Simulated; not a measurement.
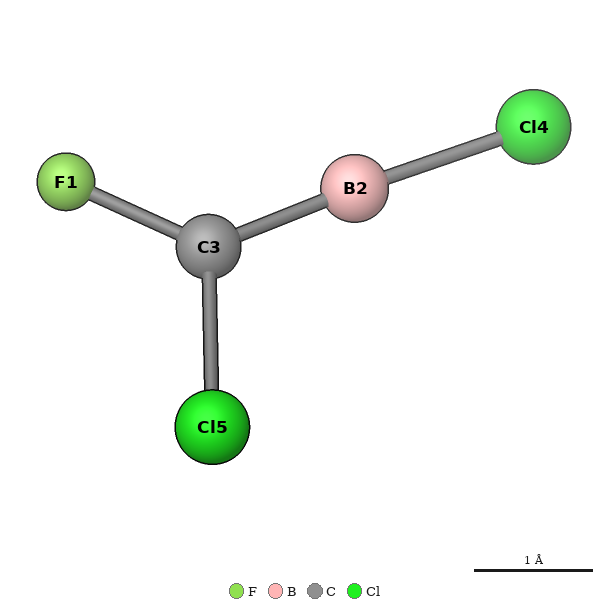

Orthographic view. Distant atoms are faded towards the background colour. The geometry was computed by an optimisation with PBE-D4/def2-SVP. No frequency run is at hand to confirm it as a minimum.

Write a Z-matrix (Å, degrees) in the order of the atom numbers, with these reference atoms: 2 to 1; 3 to 1, 2; 4 to 2, 1, 3; 5 to 3, 1, 2.

```
F  
B    1   2.481
C    1   1.341   2    26.5
Cl   2   1.690   1   157.9   3  -179.9
Cl   3   1.750   1   115.1   2   180.0
```

The run behind this (5 atoms in its input) took 21 s on 2 threads of Intel Xeon 6975P-C. The host was shared, and the program was a development build.
